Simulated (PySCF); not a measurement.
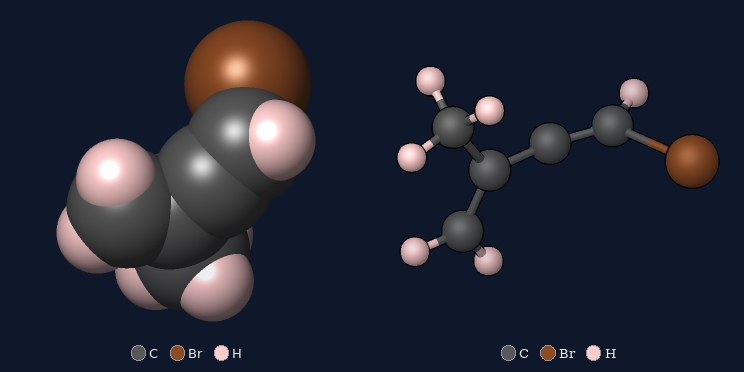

The same structure drawn twice, from different directions.

State: neutral, doublet. Computed geometry: GFN2-xTB optimisation. No frequency run is at hand to confirm it as a minimum.

Count the atoms of each element.

Answer. C5H6Br, 12 atoms: 5 carbon, 6 hydrogen and 1 bromine.

Count the bonded pairs by element.

Answer. 6 C–H, 4 C–C, 1 C–Br. Sticks follow a distance rule.

What is the point group of this geometry?

Answer. C1.

The parts below concern this one geometry. Atoms keep their numbers from picture to picture.

## Geometry

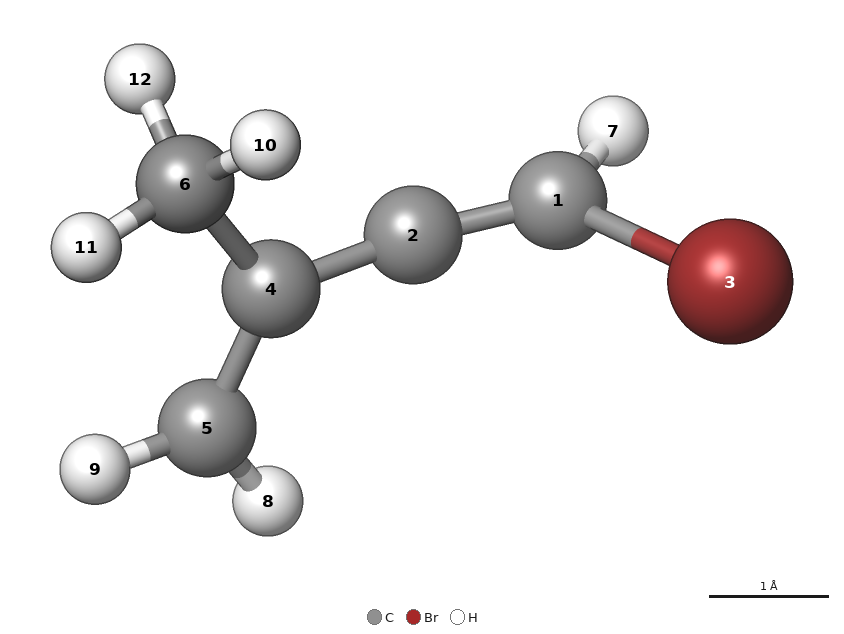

No frequency run is at hand to confirm it as a minimum.

Which atoms are bonded, and how long are the bonds?

```json
{"bond": "C1–C2", "length (Å)": "1.269"}
{"bond": "C1–Br3", "length (Å)": "2.023"}
{"bond": "C1–H7", "length (Å)": "1.072"}
{"bond": "C2–C4", "length (Å)": "1.370"}
{"bond": "C4–C5", "length (Å)": "1.363"}
{"bond": "C4–C6", "length (Å)": "1.505"}
{"bond": "C5–H8", "length (Å)": "1.075"}
{"bond": "C5–H9", "length (Å)": "1.075"}
{"bond": "C6–H10", "length (Å)": "1.088"}
{"bond": "C6–H11", "length (Å)": "1.086"}
{"bond": "C6–H12", "length (Å)": "1.089"}
```

## Spin distribution

The questions are on Mulliken spin populations. No frequency run is at hand to confirm it as a minimum. Method: UKS B3LYP, def2-TZVP-core on Br, pcH-1 on C H, non-relativistic (PySCF 2.14.0).

List the Mulliken spin populations.

| atom | value (e) |
| --- | --- |
| C1 | −0.10 |
| C2 | 0.60 |
| Br3 | 0.18 |
| C4 | −0.23 |
| C5 | 0.58 |
| C6 | 0.01 |
| H7 | 0.02 |
| H8 | −0.02 |
| H9 | −0.03 |
| H10 | 0.00 |
| H11 | 0.00 |
| H12 | −0.01 |

## Quadrupole coupling

No frequency run is at hand to confirm it as a minimum. Electric field gradients from the ground-state density, UKS B3LYP, def2-TZVP-core on Br, pcH-1 on C H, non-relativistic (PySCF 2.14.0), non-relativistic apart from any core potentials.

Give the largest field-gradient component, the quadrupole coupling constant and the asymmetry for 79Br at Br3 (Q = 313 mb).

```csv
atom,V_zz (a.u.),e²qQ/h (MHz),η
Br3,7.631,561.2,0.05
```

## Electronic properties

No frequency run is at hand to confirm it as a minimum. Method: UKS B3LYP, def2-TZVP-core on Br, pcH-1 on C H, non-relativistic (PySCF 2.14.0).

Give the isotropic g value at this level.

Answer. 2.00915.

Give the ⟨S²⟩ of the determinant at this level.

Answer. 0.777.

Mulliken values depend strongly on the basis set. The geometry is semi-empirical. Around Br such bond lengths and angles can be off by a tenth of an ångström or more and by several degrees, and values that hang on the shape move with them.

The PySCF run behind this (12 atoms in its input) took 2.1 min on one thread (processor not recorded).
